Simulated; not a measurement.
# SiPbC: random occupations of a lattice, part 2 of 2

Aim: for SiPbC, see how the arrangement of the elements on one lattice changes energy, volume and gap.

DFT PBE, scalar-relativistic, plane waves, PAW. Earlier steps stand in the parts before.

## (3) Single point of the final cell

The relaxation was cut short, so this is its last accepted step.

Input file input.yaml:

```yaml
crystal:
  lattice:
    - [-4.533463, -5.025222, -0.155768]
    - [0.169609, 5.01138, 5.418541]
    - [-6.145411, 6.481402, -7.058171]
  atoms:
    - { symbol: C, position: [0.7022115607, 0.173974735, 0.257153875] }
    - { symbol: C, position: [0.0990421986, 0.6073927154, 0.9243228137] }
    - { symbol: C, position: [0.1860417755, 0.3867516179, 0.5768035125] }
    - { symbol: C, position: [0.7951461777, 0.2665674088, 0.3714276697] }
    - { symbol: C, position: [0.6609905479, 0.8421386195, 0.5979801177] }
    - { symbol: C, position: [0.2023947615, 0.8279836936, 0.5730060051] }
    - { symbol: C, position: [0.6053575861, 0.0675193149, 0.1545813533] }
    - { symbol: C, position: [0.0917850623, 0.0785714752, 0.330418114] }
    - { symbol: Si, position: [0.0542306176, 0.2642197283, 0.4276779039] }
    - { symbol: Si, position: [0.4953095442, 0.5045723996, 0.9334459575] }
    - { symbol: Si, position: [0.3473499125, 0.6884259172, 0.6297835926] }
    - { symbol: Si, position: [0.1120219075, 0.1123886457, 0.9401826969] }
    - { symbol: Si, position: [0.1445512803, 0.4729366464, 0.0418908977] }
    - { symbol: Si, position: [0.6453117396, 0.3908278695, 0.4436267605] }
    - { symbol: Si, position: [0.3582495039, 0.6976518093, 0.8418024599] }
    - { symbol: Si, position: [0.9059785206, 0.7062393054, 0.8965803161] }
    - { symbol: Pb, position: [0.6105997838, 0.1390903574, 0.953712212] }
    - { symbol: Pb, position: [0.7966626561, 0.8654164174, 0.139985563] }
    - { symbol: Pb, position: [0.8821498919, 0.1934093859, 0.7052918703] }
    - { symbol: Pb, position: [0.3925842819, 0.2043496023, 0.6463165425] }
    - { symbol: Pb, position: [0.8628989306, 0.6915118346, 0.6579032504] }
    - { symbol: Pb, position: [0.6038832073, 0.7544727963, 0.3940133258] }
    - { symbol: Pb, position: [0.1170337874, 0.7698941203, 0.360803704] }
    - { symbol: Pb, position: [0.3619779125, 0.3001443401, 0.1986636449] }
basis:
  ecutwfc: 420
kpoints:
  mp_grid: { grid: [5, 5, 4] }
hamiltonian:
  xc: pbe
scf:
  occupations: { method: gaussian, width: 0.1 }
  n_extra_bands: 12
output:
  forces: true
  stress: true
  eigenvalues: true
  populations: true
  dos:
    method: { smearing: { sigma: 0.1, scheme: gaussian } }
    projected: true
    de: 0.02
  write_density: true
  write_potential: true
  elf: true
  volumetric_format: npy
```

Run with:

```bash
> dft run input.yaml --threads 4 --pin off --max-ram 9216MiB --backend cpu --events-out ev --progress --plain --runs-dir out
```

The program printed:

```text
Warning: RAYON_NUM_THREADS=4 ignored (pool sized by the plan → 4); use --threads N
scf.n_extra_bands = 12 over 88 filled bands (N_el = 176.0): the run solves 100 bands
Engine: dft, x86_64-unknown-linux-gnu
Pseudopotentials: kind: paw
Pseudopotential: C, paw, valence charge 4, recommended cutoff 420 eV (normal), C.paw
Pseudopotential: Si, paw, valence charge 4, recommended cutoff 420 eV (normal), Si.paw
Pseudopotential: Pb, paw, valence charge 14, recommended cutoff 420 eV (normal), Pb.paw
Functional definition: PBE
  parameter kappa = 0.804
  parameter beta = 0.06672455060314922
  exchange = pbe_x(kappa = kappa, mu = beta*pi^2/3)
  correlation = pbe_c(beta = beta)
Crystal: 24 atoms, lattice volume = 475.919 Å³
Basis set: ecut = 420 eV, 9307 PW (Γ), exchange–correlation on 96×100×160 points (8 copies of the dense FFT grid, shifted against one another)
Bands: 100, of which v1, the nominal top of the filled ones, is band 88 counted from 1 (87 counted from 0)
Symmetry: 1 space group operations
Space group: P1 (ITA 1), of the structure as read, at distance tolerance 7.8e-5 Å
k-points: 51 of 100 (time reversal used)
Non-local potential: C, projectors of the file, l = 0: 2, l = 1: 2, l = 2: 1
Non-local potential: Si, projectors of the file, l = 0: 2, l = 1: 2, l = 2: 2
Non-local potential: Pb, projectors of the file, l = 0: 2, l = 1: 2, l = 2: 2, l = 3: 2
PAW form: soft (Blöchl's): semilocal exchange-correlation on the pseudo side does not see the compensation charge
PAW one-centre angular grid: C, 110 points (default); XC on 64 Gauss nodes
PAW one-centre angular grid: Si, 110 points (default); XC on 64 Gauss nodes
PAW one-centre angular grid: Pb, 590 points (default); XC on 64 Gauss nodes
Initial density: superposition of atomic densities (neutral atoms: chi_scale 0, normalization atom), corrected by the library's trained network
Initial wavefunctions: pseudopotential atomic-orbital guess
Functional: x = pbe(κ = 0.804, μ = 0.2195149727645171), c = pbe(β = 0.06672455060314922)
SCF iter   1: F=—  HF=-102326.178538 eV  |F-HF|=—  |Δ(HF+E_count)|=         —  Δρ=3.44e-3  dr2=1.27e-1  ethr=1.77e-3  ⟨swp⟩=7.3  Hψ=23101  notcnv=0
preconditioner: auto → Kerker (q_TF=auto, 2.311 Å⁻¹)  [metal: Δε(μ)=0.011 eV  Ē_g=12.222 eV  σ=0.100 eV  W_gap=0.06  n_scr=100 (ndim 8)  ℏωp=22.6 eV  f_vac=0.006  D(μ)=6.60/eV (n_scr^D=30)]
SCF iter   2: F=—  HF=-102326.181933 eV  |F-HF|=—  |Δ(HF+E_count)|=   3.39e-3  Δρ=1.97e-3  dr2=4.02e-2  ethr=7.23e-5  ⟨swp⟩=2.3  Hψ=8388  notcnv=0
SCF iter   3: F=—  HF=-102326.179335 eV  |F-HF|=—  |Δ(HF+E_count)|=   2.60e-3  Δρ=7.76e-4  dr2=8.33e-3  ethr=2.28e-5  ⟨swp⟩=2.3  Hψ=6529  notcnv=0
SCF iter   4: F=—  HF=-102326.178636 eV  |F-HF|=—  |Δ(HF+E_count)|=   6.99e-4  Δρ=2.66e-4  dr2=5.76e-4  ethr=4.73e-6  ⟨swp⟩=2.0  Hψ=6815  notcnv=0
SCF iter   5: F=—  HF=-102326.178680 eV  |F-HF|=—  |Δ(HF+E_count)|=   4.37e-5  Δρ=1.28e-4  dr2=1.81e-4  ethr=3.27e-7  ⟨swp⟩=2.0  Hψ=7202  notcnv=0
SCF iter   6: F=—  HF=-102326.178690 eV  |F-HF|=—  |Δ(HF+E_count)|=   9.96e-6  Δρ=6.11e-5  dr2=3.93e-5  ethr=1.03e-7  ⟨swp⟩=2.0  Hψ=7149  notcnv=0
SCF iter   7: F=—  HF=-102326.178601 eV  |F-HF|=—  |Δ(HF+E_count)|=   8.95e-5  Δρ=2.31e-5  dr2=5.64e-6  ethr=2.23e-8  ⟨swp⟩=2.0  Hψ=7286  notcnv=0
SCF iter   8: F=—  HF=-102326.178602 eV  |F-HF|=—  |Δ(HF+E_count)|=   1.49e-6  Δρ=1.13e-5  dr2=1.74e-6  ethr=3.21e-9  ⟨swp⟩=2.0  Hψ=7235  notcnv=0
SCF iter   9: F=—  HF=-102326.178602 eV  |F-HF|=—  |Δ(HF+E_count)|=   1.30e-7  Δρ=5.28e-6  dr2=4.02e-7  ethr=9.91e-10  ⟨swp⟩=2.0  Hψ=7309  notcnv=0
SCF iter  10: F=—  HF=-102326.178602 eV  |F-HF|=—  |Δ(HF+E_count)|=   2.57e-8  Δρ=2.90e-6  dr2=1.23e-7  ethr=5.68e-11  ⟨swp⟩=18.5  Hψ=47767  notcnv=0
SCF iter  11: F=-102326.178602 eV  HF=-102326.178602 eV  |F-HF|=1.25e-8  |Δ(HF+E_count)|=   1.91e-9  Δρ=1.13e-6  dr2=2.25e-8  ethr=5.68e-11  ⟨swp⟩=10.2  Hψ=37929  notcnv=0
SCF 1 converged in 11 iterations: F = -102326.178602 eV  dr2 = 2.25e-8
SCF converged after 11 iterations
Free energy (F): -102326.178602 eV
Harris-Foulkes:  -102326.178602 eV  (|F-HF|=1.25e-8)
Internal energy: -102326.143598 eV  (E = F + TS)
E sigma→0 (E₀):  -102326.161100 eV
Entropy (-TS):   -0.035005 eV (-1.459 meV/atom)
Fermi energy:    8.630823 eV
--- Per-component energies (eV) ---
  E_band       = -385.151334
  E_kinetic    = 3330.253552
  E_local      = -11429.519251  (includes V_loc(G=0)·N_el)
  E_nonlocal   = 3225.140658
  E_hartree    = 4571.983693
  E_xc         = -2583.009247
  E_vxc        = -1898.195119  (∫ρ·V_xc dr)
  E_paw        = -88142.825699  (= ΣΔE_a)
  E_vpaw       = -2756.801659  (= ΣTr[D̂ρ^β])
  E_aug_tail   = 0.000492  (compensation charges beyond the density's cutoff)
  E_ewald      = -11298.167796
  E_smearing   = -0.035005  (= −TS)
  E_closure    = -0.000000  (closes the sum)
  Σ components = -102326.178602   (vs F -102326.178602, Δ=0.00e0)
--- Forces (eV/Å), atoms counted from 1 ---
  atom   1  C      0.11263796    -0.08175210    -0.01290571
  atom   2  C      0.13307790     0.33843203     0.08646485
  atom   3  C     -0.10581871     0.05366585     0.07932045
  atom   4  C     -0.02421340     0.12596677     0.14717263
  atom   5  C     -0.02063905     0.00106038    -0.00333739
  atom   6  C      0.01477496    -0.24645045    -0.09148666
  atom   7  C     -0.07739089     0.07315764    -0.00120661
  atom   8  C      0.02528997    -0.03241754    -0.07364732
  atom   9  Si     0.06750258    -0.04434342    -0.14666112
  atom  10  Si     0.12309771    -0.17412181    -0.05060360
  atom  11  Si     0.11659663    -0.04712450     0.00324350
  atom  12  Si     0.06455836    -0.02025505     0.13646085
  atom  13  Si     0.12023126    -0.30877032     0.08874636
  atom  14  Si     0.16215317    -0.08089178    -0.05098928
  atom  15  Si    -0.11650532     0.03701138    -0.11017109
  atom  16  Si    -0.21564579    -0.07017195     0.01003489
  atom  17  Pb     0.00266247     0.12667517     0.01525670
  atom  18  Pb    -0.10059415     0.02055143     0.04956073
  atom  19  Pb    -0.10242465    -0.06965295    -0.05655851
  atom  20  Pb     0.03241896     0.18538058    -0.01937474
  atom  21  Pb    -0.03352324     0.18470865     0.01791471
  atom  22  Pb    -0.12244868     0.03294852     0.01592559
  atom  23  Pb    -0.13771927     0.05087746    -0.00767497
  atom  24  Pb     0.08188140    -0.05444094    -0.02552157
  max |Σ_I F_I| component: 4.30e-5 eV/Å
--- Stress (GPa, compression-positive) ---
        1.254102      -0.260980       0.268248
       -0.260980       0.976047      -1.128601
        0.268248      -1.128600       1.408964
  P = ⅓ Tr σ = 1.2130 GPa (12.130 kbar)
--- Band table (eV; the first three rows and the last of 51) ---
  k-point 0: bands = ["-8.6280", "-8.5538", "-8.5287", "-8.4971", "-8.4826", "-8.4509", "-8.4373", "-8.4260", "-8.4149", "-8.4024", "-8.3823", "-8.3771", "-8.3749", "-8.3574", "-8.3540", "-8.3253", "-8.3042", "-8.2877", "-8.2841", "-8.2791", "-8.2768", "-8.2673", "-8.2462", "-8.2357", "-8.1939", "-8.1792", "-8.1525", "-8.1262", "-8.1146", "-8.1063", "-8.0907", "-8.0726", "-8.0662", "-8.0522", "-8.0477", "-8.0193", "-8.0147", "-8.0079", "-7.9701", "-7.9579", "-7.1757", "-4.8564", "-4.5405", "-4.0261", "-3.1030", "-2.5887", "-1.9026", "-1.3478", "-0.7948", "-0.5592", "-0.3416", "-0.0988", "0.1448", "0.3796", "0.4382", "0.6971", "0.8140", "1.1853", "1.2977", "1.9348", "2.1496", "2.4723", "3.3305", "3.6498", "3.9475", "4.1827", "4.4676", "4.5691", "4.6613", "4.7433", "5.1060", "5.3859", "5.7692", "5.9650", "6.1302", "6.4232", "6.4366", "6.6625", "6.8958", "7.1450", "7.2749", "7.4399", "7.5659", "7.6938", "7.8204", "8.0263", "8.2974", "8.7086", "8.9555", "9.1167", "9.2807", "9.5531", "9.7487", "9.8267", "10.2306", "10.4357", "10.6731", "10.9457", "11.0569", "11.2092"]
  k-point 1: bands = ["-8.6279", "-8.5540", "-8.5287", "-8.4971", "-8.4824", "-8.4509", "-8.4369", "-8.4260", "-8.4159", "-8.4027", "-8.3815", "-8.3774", "-8.3745", "-8.3592", "-8.3496", "-8.3284", "-8.3043", "-8.2886", "-8.2841", "-8.2786", "-8.2753", "-8.2671", "-8.2467", "-8.2357", "-8.1936", "-8.1799", "-8.1522", "-8.1263", "-8.1146", "-8.1068", "-8.0907", "-8.0727", "-8.0655", "-8.0524", "-8.0477", "-8.0192", "-8.0147", "-8.0081", "-7.9702", "-7.9579", "-7.1755", "-4.8920", "-4.4532", "-4.0945", "-3.0837", "-2.5865", "-1.8997", "-1.3263", "-0.8182", "-0.5338", "-0.3393", "-0.1895", "0.1047", "0.3305", "0.5499", "0.7962", "0.8215", "1.1282", "1.2987", "1.8269", "2.1455", "2.6047", "3.2965", "3.6934", "3.9878", "4.0434", "4.3639", "4.5361", "4.7256", "4.9078", "5.2575", "5.4138", "5.7885", "5.9802", "6.1524", "6.3847", "6.4651", "6.6144", "6.7179", "6.8644", "7.1677", "7.3266", "7.5094", "7.6623", "7.9477", "8.1984", "8.4196", "8.7915", "8.9951", "9.2356", "9.3088", "9.5443", "9.7077", "9.8854", "10.1234", "10.3454", "10.7624", "11.0193", "11.1790", "11.2684"]
  k-point 2: bands = ["-8.6278", "-8.5543", "-8.5288", "-8.4970", "-8.4823", "-8.4509", "-8.4365", "-8.4260", "-8.4169", "-8.4028", "-8.3802", "-8.3786", "-8.3738", "-8.3599", "-8.3447", "-8.3329", "-8.3045", "-8.2892", "-8.2842", "-8.2779", "-8.2744", "-8.2665", "-8.2473", "-8.2358", "-8.1932", "-8.1807", "-8.1518", "-8.1264", "-8.1146", "-8.1073", "-8.0906", "-8.0728", "-8.0648", "-8.0525", "-8.0476", "-8.0191", "-8.0147", "-8.0082", "-7.9702", "-7.9578", "-7.1753", "-4.9194", "-4.3220", "-4.2138", "-3.0655", "-2.5842", "-1.8967", "-1.3019", "-0.8408", "-0.4980", "-0.3772", "-0.2343", "0.0671", "0.3013", "0.6190", "0.7905", "0.9804", "1.1054", "1.2276", "1.7170", "2.1433", "2.7606", "3.2642", "3.7452", "3.8032", "4.0337", "4.2903", "4.7011", "4.7816", "5.0685", "5.2277", "5.5236", "5.7502", "6.0230", "6.1862", "6.1957", "6.3675", "6.5409", "6.6744", "6.8643", "6.9527", "7.3151", "7.5862", "7.7228", "7.9033", "8.1880", "8.4031", "8.8274", "9.1599", "9.2713", "9.3677", "9.4741", "9.7681", "10.1095", "10.1617", "10.2470", "10.7203", "10.9085", "11.2164", "11.3402"]
  k-point 50: bands = ["-8.6176", "-8.5408", "-8.5210", "-8.4954", "-8.4788", "-8.4628", "-8.4404", "-8.4203", "-8.4007", "-8.3826", "-8.3797", "-8.3735", "-8.3578", "-8.3501", "-8.3340", "-8.3231", "-8.3059", "-8.2847", "-8.2793", "-8.2757", "-8.2639", "-8.2519", "-8.2417", "-8.2354", "-8.1905", "-8.1753", "-8.1607", "-8.1322", "-8.1263", "-8.1065", "-8.1018", "-8.0846", "-8.0780", "-8.0725", "-8.0528", "-8.0401", "-8.0213", "-8.0171", "-8.0106", "-7.9599", "-7.1407", "-4.6905", "-4.3516", "-4.0096", "-3.2654", "-2.9460", "-2.5095", "-1.7723", "-0.7719", "-0.5410", "-0.2257", "-0.1402", "-0.0961", "0.4378", "0.7363", "1.0165", "1.1885", "1.2502", "1.6152", "2.2088", "2.4673", "3.1324", "3.2995", "3.5804", "3.8727", "4.2820", "4.3384", "4.5674", "4.8754", "5.0608", "5.2229", "5.3525", "5.5751", "5.7394", "5.9689", "6.0984", "6.3965", "6.4310", "6.6176", "6.9603", "7.1834", "7.2526", "7.5229", "7.6029", "7.8459", "8.1798", "8.3535", "8.5212", "8.8643", "8.9994", "9.4199", "9.6330", "9.6812", "9.8941", "10.0217", "10.3697", "10.5718", "10.7453", "10.7877", "11.1556"]
--- Löwdin populations: 24 sites ---
  site symbol       q [e]
     0      C      3.9617
     1      C      4.8235
     2      C      4.8629
     3      C      4.6134
     4      C      4.8226
     5      C      4.7901
     6      C      4.4381
     7      C      4.8136
     8     Si      3.0839
     9     Si      4.0843
    10     Si      3.2018
    11     Si      4.1751
    12     Si      3.7279
    13     Si      3.7807
    14     Si      3.7595
    15     Si      3.6682
    16     Pb     13.6258
    17     Pb     13.5017
    18     Pb     13.5153
    19     Pb     13.5926
    20     Pb     13.4508
    21     Pb     13.5869
    22     Pb     13.5265
    23     Pb     13.5380
  spilling = 0.005995 (of n_electrons = 176.000000)
```

Wall time 2.9 min (4 threads of AMD EPYC 7R43 (Zen 3), shared host); peak memory 2.3 GiB.

Per atom:

| atom | Löwdin electrons |
| --- | --- |
| C1 | 3.96 |
| C2 | 4.82 |
| C3 | 4.86 |
| C4 | 4.61 |
| C5 | 4.82 |
| C6 | 4.79 |
| C7 | 4.44 |
| C8 | 4.81 |
| Si9 | 3.08 |
| Si10 | 4.08 |
| Si11 | 3.20 |
| Si12 | 4.18 |
| Si13 | 3.73 |
| Si14 | 3.78 |
| Si15 | 3.76 |
| Si16 | 3.67 |
| Pb17 | 13.63 |
| Pb18 | 13.50 |
| Pb19 | 13.52 |
| Pb20 | 13.59 |
| Pb21 | 13.45 |
| Pb22 | 13.59 |
| Pb23 | 13.53 |
| Pb24 | 13.54 |

The Löwdin counts miss 1.05 of the 176 electrons, which the atomic orbitals do not span, so they are no charges.

From dos.tsv and pdos.tsv, broadened by 0.1 eV: states an atom by window (eV from the Fermi level), up to where the solved bands end:

| from | to | total | C 2p | Si 3p | Pb 6p | Pb 6s | Si 3s |
| --- | --- | --- | --- | --- | --- | --- | --- |
| -8 | -7 | 0.341 | 0.081 | 0.039 | 0.019 | 0.120 | 0.055 |
| -7 | -6 | 0.224 | 0.053 | 0.039 | 0.015 | 0.049 | 0.046 |
| -6 | -5 | 0.162 | 0.059 | 0.038 | 0.019 | 0.011 | 0.023 |
| -5 | -4 | 0.376 | 0.145 | 0.091 | 0.068 | 0.021 | 0.028 |
| -4 | -3 | 0.401 | 0.149 | 0.108 | 0.084 | 0.018 | 0.021 |
| -3 | -2 | 0.484 | 0.185 | 0.122 | 0.113 | 0.023 | 0.021 |
| -2 | -1 | 0.484 | 0.182 | 0.123 | 0.111 | 0.027 | 0.021 |
| -1 | 0 | 0.339 | 0.102 | 0.100 | 0.085 | 0.021 | 0.014 |
| 0 | 1 | 0.320 | 0.068 | 0.093 | 0.105 | 0.015 | 0.018 |

The projections are the largest ones alone and need not add up to the total; deeper states lie under the table's range.

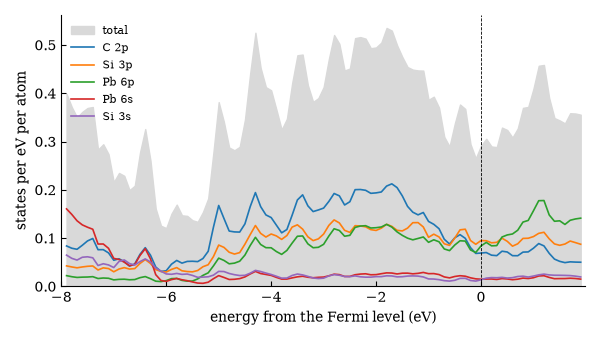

Total and projected density of states; the dashed line is the Fermi level, which lies in the gap where there is one.

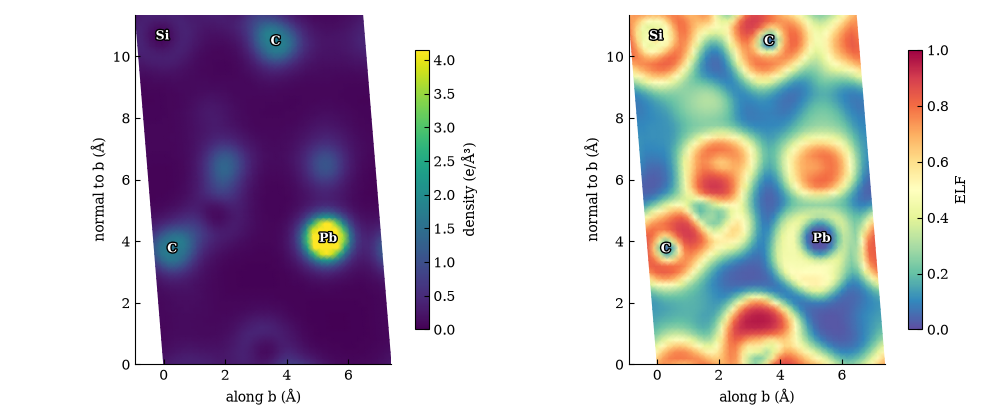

Density (left) and ELF (right) in a lattice plane of the grid's cell (edges 7.38 and 11.38 Å, at 0.099 of the third edge), which holds C and Si and Pb. Only atoms in the plane are labelled; the density scale stops at 4.15 e/Å³. Both are smooth fields of the valence electrons: close to the nuclei they are not physical.

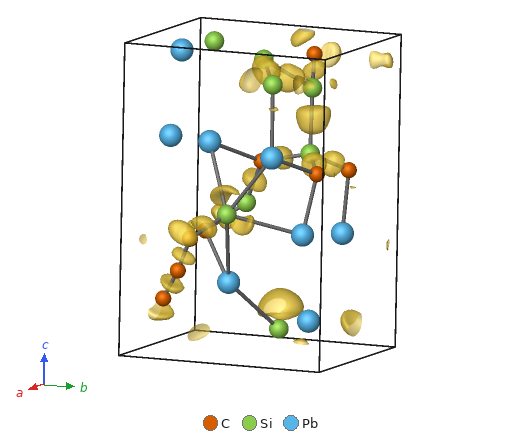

Surface of ELF = 0.85, drawn in one cell.

Maxima of ELF outside the ion cores: 0.96 on the Si–Si line, 1.0 Å from Si; 0.93 on the C–Si line, 0.8 Å from C.

In this step's main run the largest force is 0.37 eV/Å and the pressure 1.2 GPa.

Local order, counting as bonded all pairs within 1.2 times the summed covalent radii:

| atom → neighbour | mean count | mean length (Å) | spread (Å) |
| --- | --- | --- | --- |
| C → C | 0.50 | 1.32 | 0.04 |
| C → Si | 1.25 | 1.85 | 0.03 |
| C → Pb | 1.62 | 2.41 | 0.09 |
| Si → C | 1.25 | 1.85 | 0.03 |
| Si → Si | 1.25 | 2.47 | 0.10 |
| Si → Pb | 0.88 | 2.92 | 0.11 |
| Pb → C | 1.62 | 2.41 | 0.09 |
| Pb → Si | 0.88 | 2.92 | 0.11 |
| Pb → Pb | 2.00 | 3.36 | 0.07 |

Coordination numbers: C 2-fold × 1, 3-fold × 3, 4-fold × 4; Si 1-fold × 1, 3-fold × 2, 4-fold × 5; Pb 3-fold × 1, 4-fold × 3, 5-fold × 3, 6-fold × 1.

Angles between such bonds (mean ± spread): 113 ± 16° at C, 107 ± 21° at Si, 100 ± 30° at Pb.

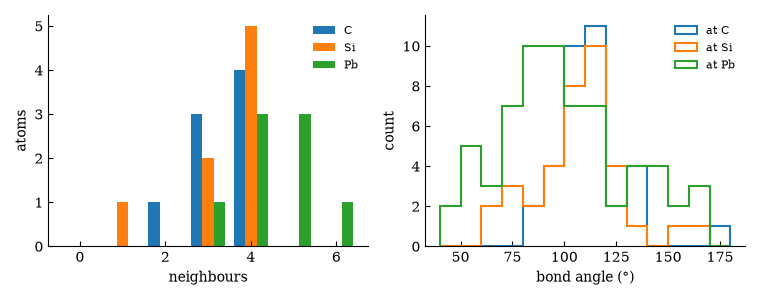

Coordination numbers (left) and bond angles (right) in the final cell.

| Quantity | Value |
| --- | --- |
| formation energy from the elements (eV/atom) | 0.799 |
| volume (Å³/atom) | 19.83 |
| gap on the mesh (eV) | 0.00 |
| mean shift from the ideal sites (Å) | 1.20 |

## (4) Outcome

The summary covers parts 1 to 2.

| quantity | value |
| --- | --- |
| elements placed on the diamond lattice at random (relaxation cut short) (not at rest: largest force 0.32 eV/Å) (run before this session) | formation energy from the elements 0.624 eV/atom; volume 22.05 Å³/atom; gap on the mesh 0.00 eV; mean shift from the ideal sites 1.45 Å |
| elements placed on the diamond lattice with unlike neighbours (relaxation cut short) (not at rest: largest force 0.37 eV/Å) | formation energy from the elements 0.799 eV/atom; volume 19.83 Å³/atom; gap on the mesh 0.00 eV; mean shift from the ideal sites 1.20 Å |

The lowest occupation, by 174.4 meV/atom over the highest, is the one placed at random. Against the elements the formation energy is +0.62 eV/atom at best, so these arrangements lie above the separate elements at zero temperature; an ordered compound of this composition may still lie lower. An atom leaves its site by 2.4 Å, so the lattice has not survived in every cell. Where the relaxation was cut short, forces remain and the energy is an upper bound. One draw a cell, in a box small enough for each atom to feel its images: these are samples, not averages. These runs have no spin-orbit coupling; with Pb it would split and shift bands.
